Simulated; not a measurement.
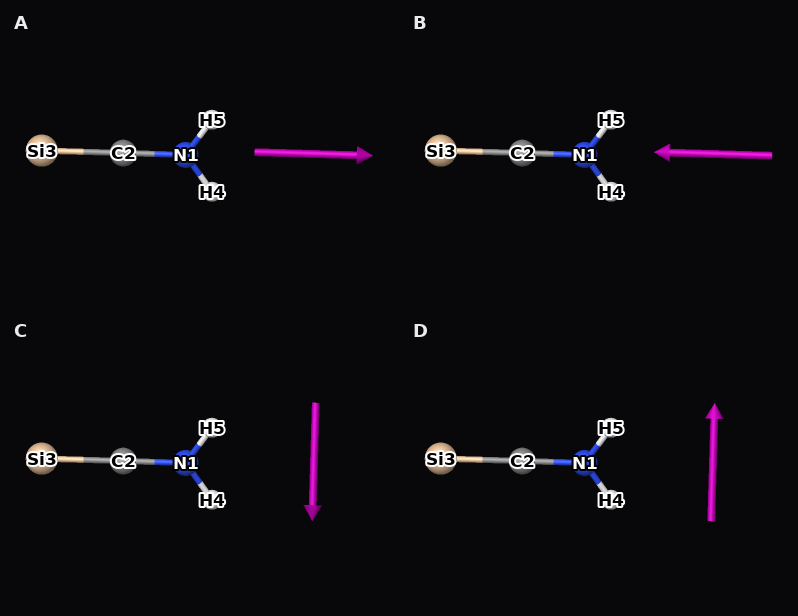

The same molecule four times, each with an arrow. State: neutral, doublet. Computed geometry: PBE-D4/def2-SVP optimisation. No frequency run is at hand to confirm it as a minimum. Method: UKS PBE-D4/def2-SVP.

Which arrow points along the dipole moment, from the negative to the positive end?

A. The dipole moment is 4.08 D; it points from the side of Si3 to the side of H4, H5 (the outermost atoms at the two ends).

The run behind this (5 atoms in its input) took 13 s (wall time) on 2 threads of Arm Neoverse V1. The host was shared, so the time is rough. The program was a development build.
